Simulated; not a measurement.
## Electronic structure of Ca₂NiO₄ in real space

The calculation's input:

```
crystal:
  lattice:
    - [-1.9047416502, 1.9047416502, 5.8343537493]
    - [1.9047416502, -1.9047416502, 5.8343537493]
    - [1.9047416502, 1.9047416502, -5.8343537493]
  atoms:
    - { symbol: Ca, position: [0.3604209062, 0.3604209062, 0.0] }
    - { symbol: Ca, position: [0.6395790938, 0.6395790938, 0.0] }
    - { symbol: Ni, position: [0.0, 0.0, 0.0], spin: 1.17 }
    - { symbol: O, position: [0.5, 0.0, 0.5], spin: -0.27 }
    - { symbol: O, position: [0.0, 0.5, 0.5], spin: -0.27 }
    - { symbol: O, position: [0.1656954184, 0.1656954184, 0.0], spin: -0.29 }
    - { symbol: O, position: [0.8343045816, 0.8343045816, 0.0], spin: -0.29 }
basis:
  ecutwfc: 500
kpoints:
  mp_grid: { grid: [14, 14, 14] }
  band_path:
    path:
      - [0.0, 0.0, 0.0]
      - [0.0, 0.0, 0.5]
      - [0.25, 0.25, 0.25]
      - [0.0, 0.5, 0.0]
      - [0.5, 0.5, -0.5]
      - [0.2766456703, 0.7233543297, -0.2766456703]
      - [-0.2766456703, 0.2766456703, 0.2766456703]
      - [-0.0532913406, 0.0532913406, 0.5]
      - [0.5, 0.5, -0.0532913406]
    npoints: 1
hamiltonian:
  xc: r2scan
scf:
  occupations: { method: gaussian, width: 0.1 }
  n_extra_bands: 6
output:
  forces: true
  stress: true
  eigenvalues: true
  populations: true
  write_density: true
  write_potential: true
  elf: true
  volumetric_format: npy
magnetization:
  spin_polarized: true
```

Command:

```sh
dft run input.yaml --threads 2 --pin off --max-ram 5120MiB --backend cpu --events-out ev --progress --plain --runs-dir out
```

Below, planes, directions and counts refer to the conventional cell (a = 3.81 Å, b = 3.81 Å, c = 11.67 Å, α = 90.00°, β = 90.00°, γ = 90.00°).

Space group I4/mmm; a generated structure, not necessarily the stable one; not relaxed (largest force 0.8 eV/Å); computed pressure about −8 GPa in this cell; spin-polarised.

Method: DFT r2SCAN, scalar-relativistic, plane waves, PAW.

In a PAW calculation such maps are meaningful between the atoms, not at the nuclei.

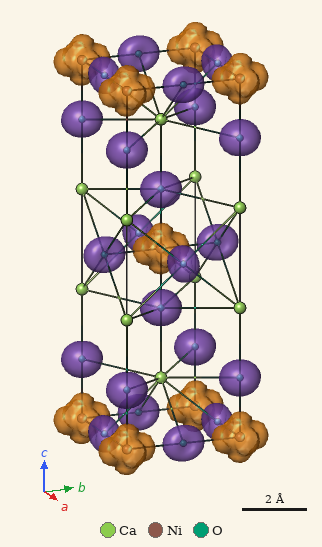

Figure 1. Isosurfaces of the spin density at +0.05 (orange) and −0.05 e/Å³ (purple), seen slightly off an axis. Sticks mark near contacts.

Q: Which atoms carry the moments, and with what signs?

A: The spin density sits on Ni: +0.5 μB (×2) in one cell of 14 atoms, with smaller moments on O (up to −0.16 μB): parallel moments on the main sites in this solution. The cell of the calculation (7 atoms) carries 0.0 μB of net spin moment.

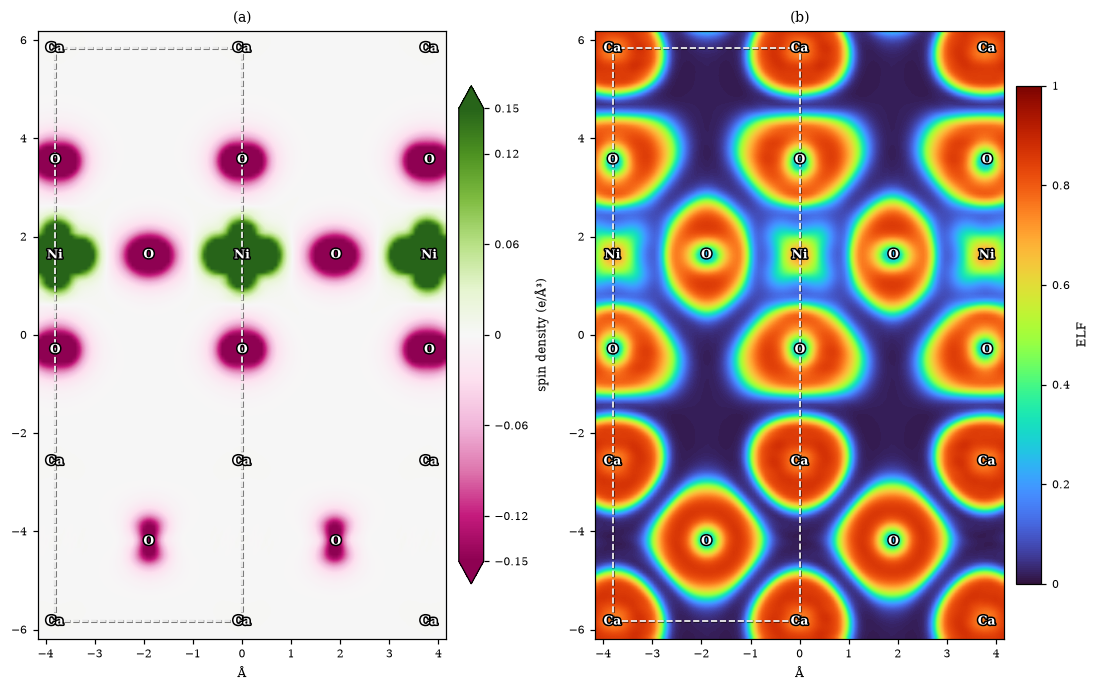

Figure 2. (a) spin density; (b) ELF on the (010) plane of the conventional cell.

Q: What do the fields say about this system?

A: The plane passes through Ca, Ni and O nuclei. Ni–O (1.90 Å): the ELF peaks at about 0.75 in the valence shell of O, 0.6 Å from its nucleus, and is about 0.25 at the midpoint; no localised pair shows between them. Ca–O (2.27 Å): the ELF peaks at about 0.80 in the valence shell of O, 0.6 Å from its nucleus, and drops to about 0.05 between the two atoms: no localised pair shows between them. Ca–O (2.51 Å): the ELF is about 0.05 at the midpoint: no shared electron pair shows on this line. The features right at Ca and Ni lie inside the PAW spheres, where the map follows smoothed inner orbitals and isn't to be read closely.

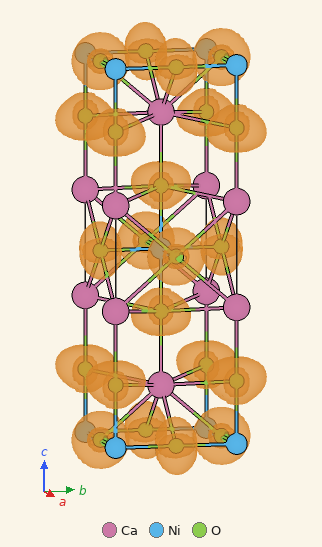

Figure 3. Isosurface of the electron localisation function at 0.75 (orange), seen slightly off an axis. Only the valence region is drawn (cores and ρ < 0.01 e/Å³ removed). Sticks mark near contacts.

Q: What do the ELF domains correspond to?

A: At this value the surface marks out eight regions wrapped around O (the valence shell of each), counted in one cell of 14 atoms. Regions shared between cells count once.

Q: Metal or insulator at this level of theory?

A: It is metallic or semimetallic at this level of theory: no gap opens; semilocal functionals without U, or without the true magnetic order, often close the gap of such compounds.

Time and hardware: the run behind this (7 atoms in its input) needed 5.4 min of wall time on 2 threads of Arm Neoverse V1, with a peak memory of 1.6 GiB. The host was shared with other jobs. The program was a development build.
